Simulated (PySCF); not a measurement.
FrSi (quartet)

```json
{"atom": "Fr", "x (Å)": "0.0000", "y (Å)": "0.0000", "z (Å)": "-0.3718"}
{"atom": "Si", "x (Å)": "0.0000", "y (Å)": "0.0000", "z (Å)": "2.9642"}
```

Theory: PySCF, PBE0/cc-pVTZ-DK/X2C, spin-free X2C-1e, Gaussian nucleus, at a bond length of 3.336 Å.

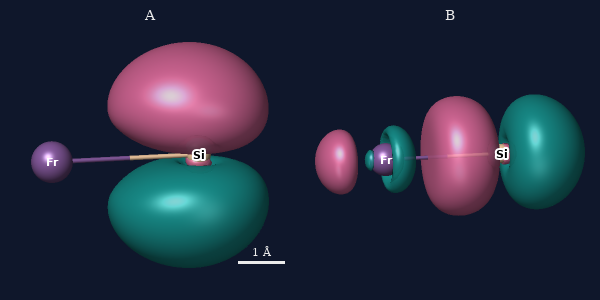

Figure 1. Two frontier α-spin orbitals, each drawn at the value that holds 80 % of its norm (teal and pink are the two phases), in no order; of a degenerate pair one member is drawn.

### Label each orbital by symmetry, say whether it is occupied, and order them by energy.

Orbital B: σ, occupied in this spin, −3.94 eV; mainly on Si (80 %).
Orbital A: π, occupied in this spin, −3.80 eV; mainly on Si (90 %).

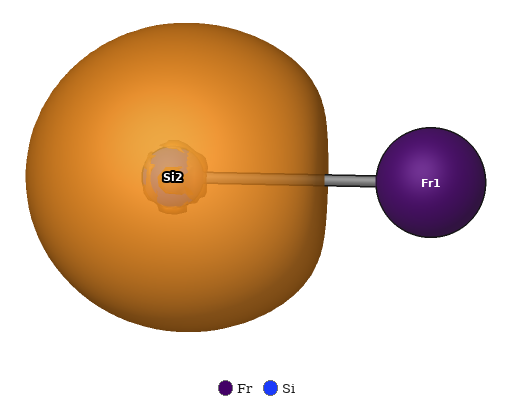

Figure 2. Isosurface of the spin density (α minus β) at +0.02 e/Å³ (orange), seen from one side.

### Which atoms carry the spin?

The unpaired spin (3 electrons) lies mostly on Si2 (about 2.5) and Fr1 (about 0.5), in electrons by Hirshfeld's partition.

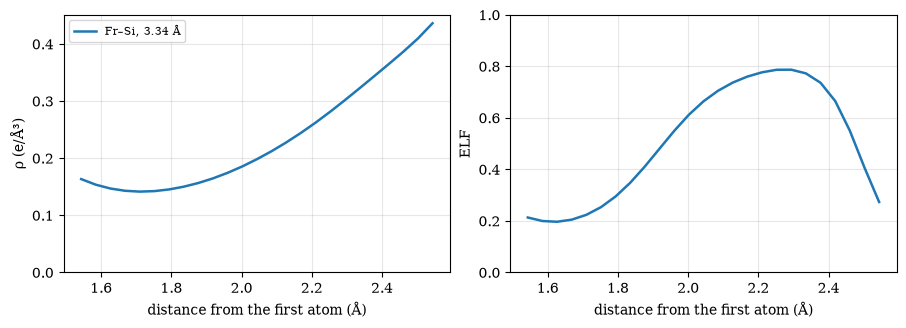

Figure 3. Total electron density and electron localisation function along straight lines between neighbouring atoms. The curves leave out the atomic cores.

### What can be read from the curves?

Fr–Si (3.34 Å): ρ at the midpoint is about 0.14 e/Å³; the ELF peaks at about 0.80 in the valence shell of Si, 1.0 Å from its nucleus, and drops to about 0.20 between the two atoms.
